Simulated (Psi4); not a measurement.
# CH4FSi (SMILES [CH2][SiH2]F): UPBE/cc-pwCVTZ (density fitting, sweep point 5)

Aim: the vertical ionisation energy of CH4FSi at UPBE/cc-pwCVTZ (density fitting, sweep point 5), from 2 runs. 

The calculation is run with Psi4 1.11.

## 1. The system as given

CH4FSi: 7 atoms, total charge 0, spin state doublet. As SMILES, `[CH2][SiH2]F`. Geometry: relaxed at PBE0-D4/def2-TZVP. This is one conformer, not always the lowest.

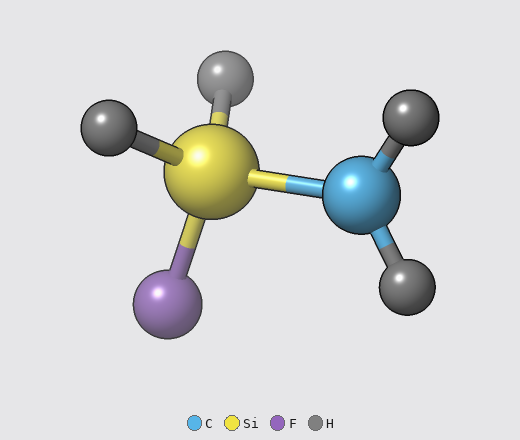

The structure, seen from a chosen angle (carbon blue, silicon yellow, fluorine purple, hydrogen grey).

## 2. The energy at UPBE/cc-pwCVTZ (density fitting, sweep point 5)

The input, input.dat:

```
memory 1600 MB

molecule mol {
  0 2
  C     -1.64765221     0.53120201    -1.16369335
  Si     1.11229280    -0.29725392     0.74171750
  F      1.23323527    -3.30607586     1.04029423
  H     -2.90261933    -0.88061237    -1.96248058
  H     -2.14672888     2.47686403    -1.58340152
  H      0.96357135     0.81371607     3.31703627
  H      3.50355224     0.53384763    -0.47564407
  units au
  symmetry c1
}

set basis cc-pwCVTZ
set reference uks
set puream true
set scf_type df
set dft_radial_points 99
set dft_spherical_points 590
set maxiter 100

result, w = energy('pbe', return_wfn=True)
```

Started as:

```bash
$ psi4 -n 1 input.dat output.dat
```

output.dat:

```text
[...]
  Running in c1 symmetry.
[...]
  Nuclear repulsion =  107.849747826140572
[...]
  Multiplicity = 2
[...]
  Nalpha       = 17
  Nbeta        = 16
[...]
    Number of basis functions: 201
[...]
   @DF-UKS iter   1:  -429.31930151425382   -2.44881e-01   4.06044e-03 DIIS/ADIIS
[...]
   @DF-UKS iter   9:  -429.61151148830584   -5.56106e-08   4.69782e-07 DIIS
[...]
   @S^2 Observed:                7.534415581E-01
[...]
    Orbital Energies [Eh]
    ---------------------
    Alpha Occupied:
       1A    -65.422831     2A    -24.240765     3A     -9.909495
       4A     -5.073676     5A     -3.485711     6A     -3.482197
       7A     -3.481875     8A     -1.079705     9A     -0.634544
      10A     -0.489058    11A     -0.407491    12A     -0.387159
      13A     -0.385139    14A     -0.372154    15A     -0.308687
      16A     -0.304310    17A     -0.215301
    Alpha Virtual:
      18A     -0.019693    19A      0.018553    20A      0.046158
      21A      0.066309    22A      0.081543    23A      0.083328
      24A      0.169068    25A      0.175448    26A      0.202423
[...]
  @DF-UKS Final Energy:  -429.61151148830584
   => Energetics <=
    Nuclear Repulsion Energy =            107.8497478261405718
    One-Electron Energy =                -808.8323168615424947
    Two-Electron Energy =                 309.3747126998024441
    DFT Exchange-Correlation Energy =     -38.0036551527064219
    Empirical Dispersion Energy =           0.0000000000000000
    VV10 Nonlocal Energy =                  0.0000000000000000
    Total Energy =                       -429.6115114883058368
  UHF NO Occupations:
  HONO-2 :   15  A 1.9997707
  HONO-1 :   16  A 1.9988583
[...]
 Multipole Moments:
 ------------------------------------------------------------------------------------
     Multipole            Electronic (a.u.)      Nuclear  (a.u.)        Total (a.u.)
 ------------------------------------------------------------------------------------
 L = 1.  Multiply by 2.5417464519 to convert [e a0] to [Debye]
 Dipole X            :          1.4486539           -1.7037847           -0.2551308
 Dipole Y            :         -4.0790743            4.5750282            0.4959539
 Dipole Z            :          1.2665111           -1.4740758           -0.2075647
 Magnitude           :                                                    0.5951009
[...]
```

Run time: 26 s. Hardware: 1 thread of AMD EPYC 9B45 (Zen 5), shared host; peak memory 1.2 GiB.

## 3. The singlet cation at the same level

The input, job.inp:

```
memory 1.6 GB

molecule mol {
  1 1
  C     -1.64765221     0.53120201    -1.16369335
  Si     1.11229280    -0.29725392     0.74171750
  F      1.23323527    -3.30607586     1.04029423
  H     -2.90261933    -0.88061237    -1.96248058
  H     -2.14672888     2.47686403    -1.58340152
  H      0.96357135     0.81371607     3.31703627
  H      3.50355224     0.53384763    -0.47564407
  units au
  symmetry c1
}

set puream true
set scf_type df
set dft_radial_points 99
set dft_spherical_points 590

energy('pbe/cc-pwCVTZ')
print_variables()
```

Started as:

```bash
$ psi4 -n 1 job.inp job.out
```

job.out:

```text
[...]
  Running in c1 symmetry.
[...]
  Nuclear repulsion =  107.849747826140572
[...]
  Multiplicity = 1
[...]
  Nalpha       = 16
  Nbeta        = 16
[...]
    Number of basis functions: 201
[...]
   @DF-RKS iter   1:  -429.15734080653715   -8.29206e-02   2.83857e-03 DIIS/ADIIS
[...]
   @DF-RKS iter   9:  -429.26318945685540   -2.99229e-07   4.89931e-07 DIIS
[...]
    Orbital Energies [Eh]
    ---------------------
    Doubly Occupied:
       1A    -65.672928     2A    -24.453134     3A    -10.249436
       4A     -5.324879     5A     -3.735544     6A     -3.734239
       7A     -3.733505     8A     -1.288761     9A     -0.916618
      10A     -0.731649    11A     -0.676167    12A     -0.623471
      13A     -0.604294    14A     -0.602908    15A     -0.551800
      16A     -0.536376
[...]
  @DF-RKS Final Energy:  -429.26318945685540
   => Energetics <=
    Nuclear Repulsion Energy =            107.8497478261405718
    One-Electron Energy =                -800.5698574876554403
    Two-Electron Energy =                 301.1218526197162646
    DFT Exchange-Correlation Energy =     -37.6649324150567324
    Empirical Dispersion Energy =           0.0000000000000000
    VV10 Nonlocal Energy =                  0.0000000000000000
    Total Energy =                       -429.2631894568554003
[...]
 Multipole Moments:
 ------------------------------------------------------------------------------------
     Multipole            Electronic (a.u.)      Nuclear  (a.u.)        Total (a.u.)
 ------------------------------------------------------------------------------------
 L = 1.  Multiply by 2.5417464519 to convert [e a0] to [Debye]
 Dipole X            :          0.7064478           -1.7037847           -0.9973368
 Dipole Y            :         -2.7883584            4.5750282            1.7866698
 Dipole Z            :          0.6726151           -1.4740758           -0.8014608
 Magnitude           :                                                    2.1975462
[...]
```

It took 21 s on 1 thread of AMD EPYC 9B45 (Zen 5), shared host; peak memory 1.2 GiB.

## 4. Summary of results

At UPBE/cc-pwCVTZ (density fitting, sweep point 5):

```
                                          quantity          value
                      doublet CH4FSi: total energy  -429.61151 Eh
                     doublet CH4FSi: dipole moment         1.51 D
doublet CH4FSi: HOMO energy (highest over α and β)       -5.86 eV
 doublet CH4FSi: LUMO energy (lowest over α and β)       -3.76 eV
                              doublet CH4FSi: ⟨S²⟩          0.753
                      singlet cation: total energy  -429.26319 Eh
                       singlet cation: HOMO energy      -14.60 eV
                       singlet cation: LUMO energy      -12.86 eV
                     singlet cation: HOMO–LUMO gap        1.73 eV
vertical ionisation energy (to the singlet cation)       9.478 eV
```

**Reading.** The vertical ionisation energy comes to 9.48 eV (915 kJ/mol). Only the singlet of the ionised species was computed; a triplet could lie lower.
